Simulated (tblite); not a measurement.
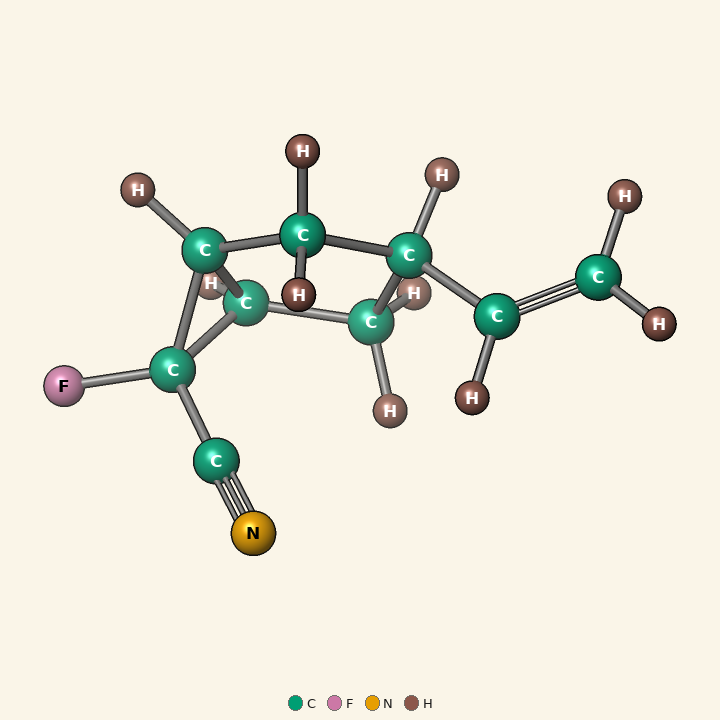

Depth is shown by fading: the farther an atom, the more it takes the colour of the background. Computed geometry: GFN2-xTB optimisation. A GFN2-xTB frequency run at this geometry shows a minimum.

List the symmetry elements and name the point group.

It has 1 mirror plane, so the point group is Cs. The group has 2 operations. The geometry is achiral, and symmetry allows a dipole moment.

Cost: the GFN2-xTB harmonic vibrations run behind this (21 atoms in its input) took 1.2 s of wall time on one thread of Intel Xeon Platinum 8375C, with a peak memory of 0.18 GiB. The host was shared, so the time is rough.
